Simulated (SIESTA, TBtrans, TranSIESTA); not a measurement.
# Transport through 5 layers of Pt in Au(100), on the host's in-plane sites (relaxed at zero bias, lead layers held), part 2 of 4

A study of how the conductance of 5 layers of Pt in Au(100), on the host's in-plane sites (relaxed at zero bias, lead layers held) changes with the level of theory. The current runs along the third cell vector; the first and last atoms are layers of the leads.

SIESTA 5.4.2, TranSIESTA 5.4.2 and TBtrans 5.4.2; PBE, numerical atomic orbitals (DZP), PseudoDojo norm-conserving files converted to PSML; other levels are named step by step (the session's first sound run).

So far. Step 2 (Relaxation with the leads held): The path lists 7 of the run's 8 geometries; the energy of the last one is missing from the table. From the first geometry to the last the energy changes by -0.0221 eV. Step 3 (Bulk run of the lead): SIESTA lists orbital radii in bohr. The longest on the lead's atoms, 6.13 bohr, is 3.24 Å, so two such orbitals overlap up to 6.49 Å; the nearest atoms of layers two apart are 10.63 Å apart.

### 4. Self-consistent junction, 0 V, case PBE, DZP

This step: PBE, numerical atomic orbitals (DZP), PseudoDojo norm-conserving files converted to PSML; open system by non-equilibrium Green functions (TranSIESTA 5.4.2).

System of this step: 5 layers of Pt in Au(100), on the host's in-plane sites as built, then relaxed. The cell holds 18 atoms: 13 Au and 5 Pt. Cell: a = 2.949 Å, b = 2.949 Å, c = 36.101 Å, α = 90.0°, β = 90.0°, γ = 90.0°. Regions: left electrode layer, 4 atoms (4 Au); scattering region, 10 atoms (5 Au and 5 Pt); right electrode layer, 4 atoms (4 Au). The structure's axis is c.

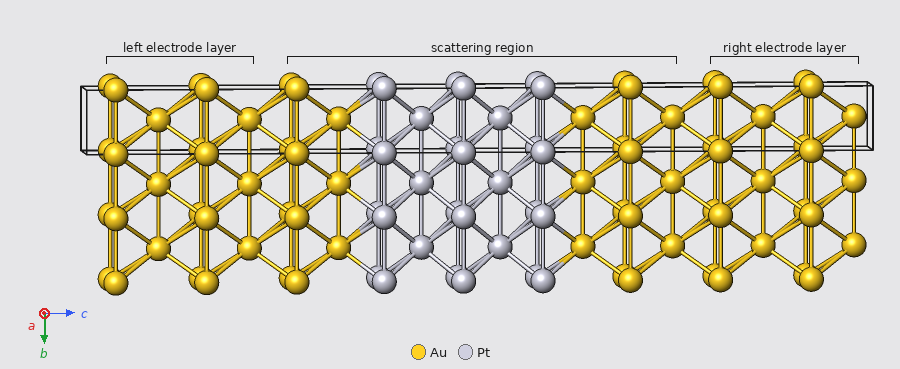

The cell of this step (gold yellow, platinum light grey). 1×3×1 cells are drawn. Some periodic images of atoms are drawn too.

Now the junction itself. A periodic cycle gives a start, then the density is found from Green functions with open boundaries, summed on a complex contour that starts below the deepest valence shell.

File DEV.fdf:

```
SystemLabel DEV
NumberOfAtoms 18
NumberOfSpecies 2
%block ChemicalSpeciesLabel
  1 79 Au
  2 78 Pt
%endblock ChemicalSpeciesLabel
LatticeConstant 1.0 Ang
%block LatticeVectors
  2.948635 0.000000 0.000000
  0.000000 2.948635 0.000000
  0.000000 0.000000 36.100792
%endblock LatticeVectors
AtomicCoordinatesFormat Ang
%block AtomicCoordinatesAndAtomicSpecies
  0.000000 0.000000 1.042500 1
  1.474318 1.474318 3.127500 1
  0.000000 0.000000 5.212500 1
  1.474318 1.474318 7.297500 1
  0.000001 0.000001 9.352948 1
  1.474318 1.474318 11.400217 1
  0.000000 0.000000 13.364208 2
  1.474318 1.474318 15.198900 2
  0.000000 0.000000 17.006402 2
  1.474318 1.474318 18.814143 2
  0.000000 0.000000 20.650567 2
  1.474318 1.474318 22.613630 1
  0.000001 0.000001 24.666155 1
  1.474318 1.474318 26.732148 1
  0.000000 0.000000 28.803292 1
  1.474318 1.474318 30.888292 1
  0.000000 0.000000 32.973292 1
  1.474318 1.474318 35.058292 1
%endblock AtomicCoordinatesAndAtomicSpecies
XC.Functional GGA
XC.Authors PBE
PAO.BasisSize DZP
PAO.EnergyShift 0.01 Ry
PAO.SplitNorm 0.15
Mesh.Cutoff 300 Ry
ElectronicTemperature 300 K
Spin non-polarized
MaxSCFIterations 200
SCF.MustConverge true
SCF.DM.Tolerance 0.002
SCF.H.Tolerance 0.03 eV
TS.SCF.DM.Tolerance 0.0001
TS.SCF.H.Tolerance 2.205e-04 Ry
SCF.Mixer.Method Pulay
SCF.Mixer.Weight 0.05
SCF.Mixer.History 10
WriteMullikenPop 1
%block kgrid.MonkhorstPack
  10 0 0 0.0
  0 10 0 0.0
  0 0 2 0.0
%endblock kgrid.MonkhorstPack
%block TS.Elecs
  Left
  Right
%endblock TS.Elecs
%block TS.Elec.Left
  HS ELEC.TSHS
  DM-init bulk
  chemical-potential Left
  semi-inf-direction -A3
  electrode-position 1
  bulk true
  Eta 0.0001 eV
  Out-of-core true
  tbt.Out-of-core false
%endblock TS.Elec.Left
%block TS.Elec.Right
  HS ELEC.TSHS
  DM-init bulk
  chemical-potential Right
  semi-inf-direction +A3
  electrode-position end -1
  bulk true
  Eta 0.0001 eV
  Out-of-core true
  tbt.Out-of-core false
%endblock TS.Elec.Right
%block TS.ChemPots
  Left
  Right
%endblock TS.ChemPots
%block TS.ChemPot.Left
  mu V/2
  contour.eq
    begin
      C-Left
      T-Left
    end
%endblock TS.ChemPot.Left
%block TS.Contour.C-Left
  part circle
  from -130.0 eV + V/2 to -10 kT + V/2
  points 40
  method g-legendre
%endblock TS.Contour.C-Left
%block TS.Contour.T-Left
  part tail
  from prev to inf
  points 10
  method g-fermi
%endblock TS.Contour.T-Left
%block TS.ChemPot.Right
  mu -V/2
  contour.eq
    begin
      C-Right
      T-Right
    end
%endblock TS.ChemPot.Right
%block TS.Contour.C-Right
  part circle
  from -130.0 eV - V/2 to -10 kT - V/2
  points 40
  method g-legendre
%endblock TS.Contour.C-Right
%block TS.Contour.T-Right
  part tail
  from prev to inf
  points 10
  method g-fermi
%endblock TS.Contour.T-Right
TS.Elecs.Neglect.Principal true
TS.Contours.Eq.Pole 2.5 eV
%block TS.Contours.nEq
  neq
%endblock TS.Contours.nEq
%block TS.Contour.nEq.neq
  part line
  from -|V|/2 - 5 kT to |V|/2 + 5 kT
  delta 0.02 eV
  method mid-rule
%endblock TS.Contour.nEq.neq
Diag.ParallelOverK true
SaveElectrostaticPotential true
DM.UseSaveDM true
SolutionMethod transiesta
TS.Voltage 0 eV
TS.SCF.dQ.Converge false
TS.Contours.nEq.Eta 0.005 eV
```

The run is started by

```sh
> OMP_NUM_THREADS=1 mpirun -n 4 siesta DEV.fdf > dzp.scf0.out
```

The log of the run:

```text
[set-up: chosen lines alone; mixer, timer, moment and ruler lines and repeats of a warning are left out throughout]
                           *  WELCOME TO SIESTA  *
reinit: Reading from file DEV.fdf
reinit: System Label: DEV
Semicore shell(s) with  8 electrons included in the valence for Au
Semicore shell(s) with  8 electrons included in the valence for Pt
# WARNING: This information might be incomplete!
siesta: System type = bulk
initatomlists: Number of atoms, orbitals, and projectors:     18   342   485
redata: Spin configuration                          = none
redata: Mesh Cutoff                                 =   300.0000 Ry
redata: Max. number of SCF Iter                     =      200
Total number of electrons:   337.000000
siesta: k-grid: Number of k-points = 116
Electrode: Left has very few k-points in the semi-infinite direction, at least 20 is recommended.
ts: Voltage                                         =    0.0000 Volts
ts: Electronic temperature                          =  300.000000 K
ts: Solution method                                 =    BTD
ts:           >> Electrodes <<
ts: >> Left
ts:   Semi-infinite direction for electrode         = negative wrt. E3
ts:   Chemical shift                                =    0.000000 eV
ts:   Electronic temperature                        =  300.000000 K
ts:   Bulk H, S in electrode region                 =    T
ts: >> Right
ts:   Semi-infinite direction for electrode         = positive wrt. E3
ts:   Chemical shift                                =    0.000000 eV
ts:   Electronic temperature                        =  300.000000 K
ts:   Bulk H, S in electrode region                 =    T
ts:            >> Residual contour <<
ts:    Number of poles                              =   16
ts:          >> Equilibrium contour <<
 Left principal cell is perfect!
 Right principal cell is perfect!
Attempting to read DM, EDM from TSDE file... Failed...
Attempting to read DM from file... Failed...
transiesta: Initialization run using siesta
InitMesh: MESH = 32 x 32 x 384 = 393216
InitMesh: Mesh cutoff (required, used) =   300.000   312.702 Ry
[...]
iscf     Eharris(eV)        E_KS(eV)     FreeEng(eV)     dDmax    Ef(eV) dHmax(eV)
   scf:    1   -69902.747376   -70072.968357   -70072.985310  1.772575  0.467128103.355458
   scf:    2   -58571.444277   -66521.347995   -66521.369712  3.510341  3.609692**********
   scf:    3   -71048.085151   -70027.022694   -70027.048879  3.469526  0.589403184.484494
   scf:    4   -70102.609461   -70133.029995   -70133.055688  0.317656  0.032340 19.753957
   scf:    5   -70131.543294   -70137.279026   -70137.303096  0.192495 -0.525821 43.664663
   scf:    6   -70148.432735   -70145.849234   -70145.877228  0.123821 -0.873549 54.682132
   scf:    7   -70171.804415   -70167.649034   -70167.681283  0.245006 -1.489163 18.329910
   scf:    8   -70167.783732   -70169.646985   -70169.675891  0.125453 -1.952549 10.890612
   scf:    9   -70162.480164   -70167.588124   -70167.612282  0.074187 -2.199532 33.351842
   scf:   10   -70161.940085   -70169.903910   -70169.932929  0.060716 -2.169228 21.972604
   scf:   11   -70171.177575   -70171.461251   -70171.490177  0.028067 -2.229676  2.342324
   scf:   12   -70171.246727   -70171.379808   -70171.408381  0.007578 -2.231153  5.776674
   scf:   13   -70171.505241   -70171.485104   -70171.514079  0.006847 -2.216959  0.626220
   scf:   14   -70171.468076   -70171.482742   -70171.511747  0.004233 -2.217350  1.356761
   scf:   15   -70171.447930   -70171.481269   -70171.509862  0.005310 -2.229122  1.743785
   scf:   16   -70171.433332   -70171.479775   -70171.508604  0.004978 -2.225511  1.976311
   scf:   17   -70171.496447   -70171.491650   -70171.520319  0.001614 -2.230984  0.492552
   scf:   18   -70171.492871   -70171.492326   -70171.520927  0.001082 -2.235238  0.292515
   scf:   19   -70171.492767   -70171.492559   -70171.521116  0.000627 -2.238882  0.212849
   scf:   20   -70171.492839   -70171.492704   -70171.521231  0.000379 -2.241508  0.156958
   scf:   21   -70171.492900   -70171.492805   -70171.521313  0.000281 -2.243247  0.124707
   scf:   22   -70171.493194   -70171.493026   -70171.521463  0.001241 -2.250613  0.027618
SCF Convergence by DM+H criterion
max |DM_out - DM_in|         :     0.0012405817
max |H_out - H_in|      (eV) :     0.0276176926
SCF cycle converged after 22 iterations
[...]
*  WELCOME TO TRANSIESTA  *
[...]
transiesta: Initializing bulk DM in electrodes.
[...]
transiesta: Charge distribution, target =    337.00000
Total charge                  [Q]  :    337.00386
Device                        [D]  :    184.43102
Left                          [E1] :    75.42801
Left                 / device [C1] :     0.57363
Right                         [E2] :    75.42801
Right                / device [C2] :     0.57120
Other                         [O]  :      0.57199
Excess charge                [dQ]  :  3.85708E-03
ts-q:         D        E1        C1        E2        C2         dQ
ts-q:   184.688    75.428     0.680    75.428     0.646  0.442E+00
[...]
iscf     Eharris(eV)        E_KS(eV)     FreeEng(eV)     dDmax    Ef(eV) dHmax(eV)
[... further lines left out ...]
ts-q:   184.443    75.428     0.597    75.428     0.586  0.531E-01
ts-scf:    6   -79944.826607   -79945.174889   -79945.174889  0.007029 -2.250613  2.677963
ts-q:   184.421    75.428     0.590    75.428     0.585  0.242E-01
ts-scf:    7   -79944.904351   -79945.049872   -79945.049872  0.003561 -2.250613  0.756079
ts-q:   184.397    75.428     0.583    75.428     0.581 -0.109E-01
ts-scf:    8   -79944.594030   -79944.849765   -79944.849765  0.004326 -2.250613  1.455476
ts-q:   184.441    75.428     0.582    75.428     0.580  0.304E-01
ts-scf:    9   -79944.971048   -79944.924607   -79944.924607  0.003366 -2.250613  1.273872
ts-q:   184.408    75.428     0.580    75.428     0.579 -0.523E-02
ts-scf:   10   -79944.700436   -79944.837036   -79944.837036  0.002618 -2.250613  1.004868
ts-q:   184.425    75.428     0.581    75.428     0.579  0.132E-01
ts-scf:   11   -79944.970424   -79944.902250   -79944.902250  0.001417 -2.250613  0.162909
ts-q:   184.424    75.428     0.581    75.428     0.579  0.117E-01
ts-scf:   12   -79944.897839   -79944.900365   -79944.900365  0.000266 -2.250613  0.110223
ts-q:   184.420    75.428     0.581    75.428     0.579  0.760E-02
ts-scf:   13   -79944.894471   -79944.898677   -79944.898677  0.000360 -2.250613  0.169298
ts-q:   184.422    75.428     0.581    75.428     0.579  0.995E-02
ts-scf:   14   -79944.994718   -79944.946170   -79944.946170  0.000800 -2.250613  0.022779
ts-q:   184.422    75.428     0.581    75.428     0.579  0.106E-01
ts-scf:   15   -79944.967317   -79944.956595   -79944.956595  0.000142 -2.250613  0.013697
ts-q:   184.422    75.428     0.581    75.428     0.579  0.104E-01
ts-scf:   16   -79944.965901   -79944.961298   -79944.961298  0.000113 -2.250613  0.005719
ts-q:   184.422    75.428     0.581    75.428     0.579  0.104E-01
ts-scf:   17   -79944.959315   -79944.960306   -79944.960306  0.000069 -2.250613  0.001833
SCF Convergence by DM+H criterion
max |DM_out - DM_in|         :     0.0000688626
max |H_out - H_in|      (eV) :     0.0018330747
     Q(TS) - Q(dev)          :     0.0103851657
SCF cycle converged after 17 iterations
[...]
siesta: E_KS(eV) =           -70171.5272
[...]
Max    0.779951    constrained
[...]
Max    0.779951    constrained
[...]
transiesta: Charge distribution, target =    337.00000
Total charge                  [Q]  :    337.01039
Device                        [D]  :    184.42189
Left                          [E1] :    75.42801
Left                 / device [C1] :     0.58128
Right                         [E2] :    75.42801
Right                / device [C2] :     0.57921
Other                         [O]  :      0.57199
Excess charge                [dQ]  :  1.03852E-02
[...]
siesta: Final energy (eV):
siesta:  Band Struct. =  -11213.140205
siesta:       Kinetic =   20080.196806
siesta:       Hartree =   12935.889983
siesta:         Edftu =       0.000000
siesta:       Eso     =       0.000000
siesta:    Ext. field =       0.000000
siesta:         Exch. =  -11706.312325
siesta:         Corr. =    -732.343689
siesta:     Bulk bias =       0.000000
siesta:   Exch.-corr. =  -12438.656015
siesta:  Ion-electron =  -48242.341710
siesta:       Ion-ion =  -42506.616271
siesta:       Ekinion =       0.000000
siesta: D3 dispersion =       0.000000
siesta:         Total =  -70171.527206
ts:         E-dN  =       0.000000
ts:     Band Stru =   -6108.113927
ts:       Kinetic =   10846.240555
ts:      Ion-elec =  -48781.818559
ts:         Total =  -79944.960306
siesta:         Fermi =      -2.250613
siesta: Atomic forces (eV/Ang):
siesta:      1    0.000002    0.000002   -0.000336
siesta:      2   -0.000224   -0.000224    0.008632
siesta:      3    0.000002    0.000002   -0.020199
siesta:      4   -0.000005   -0.000005    0.691655
siesta:      5    0.000005    0.000005   -0.779951
siesta:      6   -0.000000   -0.000000   -0.006457
siesta:      7    0.000003    0.000003    0.002730
siesta:      8   -0.000004   -0.000004    0.025608
siesta:      9    0.000005    0.000005   -0.007062
siesta:     10   -0.000005   -0.000005   -0.012703
siesta:     11    0.000003    0.000003   -0.021012
siesta:     12   -0.000000   -0.000000    0.030193
siesta:     13   -0.000000   -0.000000    0.034566
siesta:     14    0.000001    0.000001    0.420132
siesta:     15    0.000001    0.000001   -0.351715
siesta:     16   -0.000001   -0.000001    0.001693
siesta:     17    0.000002    0.000002   -0.008772
siesta:     18   -0.000000   -0.000000    0.000480
siesta: ----------------------------------------
siesta:    Tot   -0.000218   -0.000218    0.007483
[...]
WARNING: BASIS_ENTHALPY and BASIS_HARRIS_ENTHALPY files are deprecated. They will be removed in future releases.
[...]
Mulliken Atomic Populations:
Atom #   charge [q] valence [e]  Species
     1    -0.000000   19.000000  Au
     2     0.000000   19.000000  Au
     3     0.000338   18.999662  Au
     4    -0.004984   19.004984  Au
     5     0.008952   18.991048  Au
     6     0.049545   18.950455  Au
     7    -0.045103   18.045103  Pt
     8    -0.013714   18.013714  Pt
     9    -0.000735   18.000735  Pt
    10    -0.013364   18.013364  Pt
    11    -0.045539   18.045539  Pt
    12     0.050005   18.949995  Au
    13     0.004868   18.995132  Au
    14     0.002955   18.997045  Au
    15    -0.003825   19.003825  Au
    16     0.000216   18.999784  Au
    17    -0.000000   19.000000  Au
    18     0.000000   19.000000  Au
--------------------
 Total    -0.010385
[...]
Job completed
Job completed
```

It took 4.1 min on 4 MPI ranks of Arm Neoverse V1, shared host; peak memory 0.92 GiB.

This step gave:

```yaml
orbitals: 342
excess_charge_of_the_open_region: 0.0104 e
```

The open region is not held to a fixed charge; it ends 0.010 electron over neutrality, which is small.

(Continued in part 3 of 4.)

[Logs are printed without paths, hosts, clocks, repeated set-up lines and the standing remarks that a program may print on its own settings, such as how far it seeks lower states.]

[Hosts, paths, dates, database ids (printed as entryN), source tags and the programs' standing remarks are cut or masked in the printed files.]

[The hand estimate by Mott's formula is printed only where it lies within 25 % of the full integral.]
